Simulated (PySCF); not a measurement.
**Frequency calculation, with input and output: CoO2F**

CoO2F, computed with RKS-based PBE0, Co def2-SVP, O def2-SVP, F def2-SVP; non-relativistic Hamiltonian; density fitting (PySCF 2.14.0).

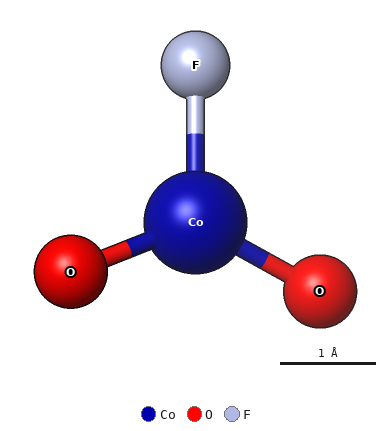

**Figure 1.** The input geometry (ball-and-stick view, seen at a tilt). Sticks mark near contacts. Bond lengths as drawn: Co–F 1.71 Å and Co–O 1.52 Å.

### The input
```python
from pyscf import gto, scf, dft
mol = gto.M(atom='''
Co    -0.106438    -0.000000    -0.005765
O     -0.747039     1.380698    -0.040460
O     -0.747039    -1.380698    -0.040460
F      1.596084     0.000000     0.086446''',
    basis={'Co': 'def2-SVP', 'O': 'def2-SVP', 'F': 'def2-SVP'},
    charge=0, spin=0)
mf = dft.RKS(mol, xc='PBE0')
mf.grids.atom_grid = (75, 302)
aux = {'Co': 'def2-universal-JKFIT', 'O': 'def2-universal-JKFIT', 'F': 'def2-universal-JKFIT'}
mf = mf.density_fit(auxbasis=aux)
mf.conv_tol = 1e-09
mf.diis_space = 10
mf.max_cycle = 60
mf.verbose = 4
mf.kernel()
```

The script is an equivalent of the set-up of the self-consistent field. The run itself was carried out by a driver, which started from the orbitals of the step before it where there was one and computed the further properties.

Launch command:
```bash
OMP_NUM_THREADS=2 python axn.py task.json out
```

### Output
```
init E= -1632.03933920856
  HOMO = -0.35306873624735  LUMO = -0.221068010478406  gap/eV = 3.59192
cycle= 1 E= -1632.03933920858  delta_E= -1.66e-11  |g|= 5.05e-06  |ddm|= 3.64e-06
  HOMO = -0.35306923581329  LUMO = -0.221069146325555  gap/eV = 3.59191
Extra cycle  E= -1632.0393392085  delta_E= 7.75e-11  |g|= 2.37e-05  |ddm|= 1.2e-05
converged SCF energy = -1632.0393392085
```

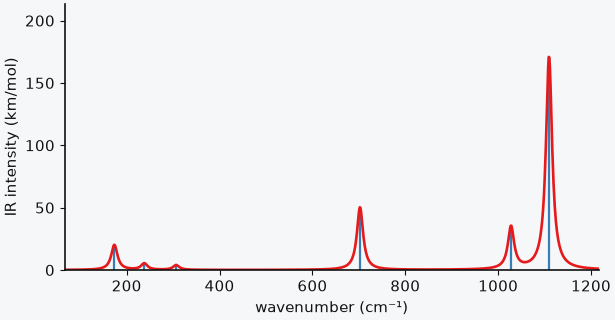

**Figure 2.** Harmonic infrared spectrum, unscaled: sticks (degenerate modes added up, dark ones marked on the axis) with a Lorentzian envelope of 16 cm⁻¹ full width, scaled to the tallest stick. 6 modes from 173 to 1110 cm⁻¹, none imaginary. The strongest line is at 1110 cm⁻¹ (171 km/mol). All modes, in cm⁻¹ (km/mol): 173 (20), 238 (5.1), 307 (3.8), 702 (50), 1028 (34), 1110 (171).

### Key numbers

| quantity | value |
| --- | --- |
| outcome | converged |
| total energy | −1632.039339 hartree |
| HOMO | −9.61 eV |
| LUMO | −6.02 eV |
| zero-point energy | 0.008104 hartree |
| dipole moment | 0.99 D |
| wavenumbers, lowest and highest | 173 and 1110 cm⁻¹ |
| hardware | 2 CPU threads, shared host |
| wall time | 94 s (CPU time 3.1 min) |
